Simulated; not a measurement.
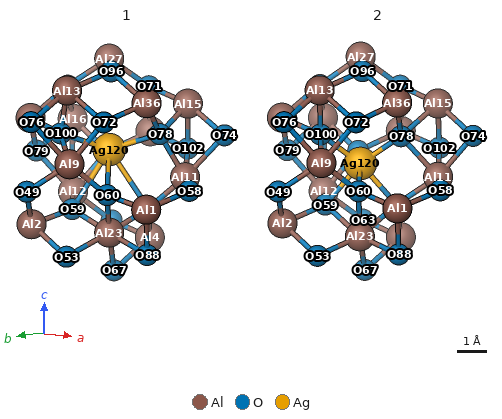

Two geometries of a defect cell of composition Al$_{47}$O$_{72}$Ag (cell charge −2), drawn at one scale. One is the start of a relaxation, the other its converged end. The picture is a ball-and-stick view of the atoms within 4.2 Å of the atom that moves most (axes of the cell of the calculation (origin shifted)), seen from a free direction.

Method: DFT, PBEsol, PAW, plane waves. Settings: plane-wave cutoff 420 eV; k-point mesh 1 × 1 × 1; mesh shifted by (0.25, 0.25, 0.25); no spin polarisation; atoms relaxed in a fixed cell; force threshold 0.03 eV/Å; at most 80 steps.

### Which geometry has the lower energy?

Structure 1 is the relaxed one. Over 7 geometry steps the energy falls by 9.404 eV per cell of the calculation. Largest force component: 8.7 eV/Å at the start, 0.028 eV/Å at the end. The atom that moves furthest is the Ag atom (0.50 Å along +c). By element the largest moves are Ag 0.50 Å, O 0.40 Å, Al 0.14 Å. The lattice vectors keep their values. Some distances before and after: Ag–O 1.983 → 2.528 Å, Ag–Al 2.657 → 3.018 Å, Ag–O 1.812 → 2.065 Å, Ag–O 1.835 → 2.065 Å. Bond angles that change, for instance: O–Ag–O 164.2° → 138.2°, Al–O–Ag 132.7° → 112.8°, Al–O–Ag 132.4° → 112.7°.

Limits of the set-up: the cell is charged, on a uniform background, and energies carry no finite-size correction.

Time and hardware: the run behind this (120 atoms in its input, 3 SCF iterations) took 8 s of wall time on one NVIDIA GB200 GPU, with 8 threads of Arm Neoverse V2. The command was `dft run in.yaml --threads 8 --pin off --max-ram 118750MiB --runs-dir r --events-out ev --progress --plain --backend cuda --devices 0, --max-vram 170GiB`. The host was shared, so the time is rough. The program was a development build.
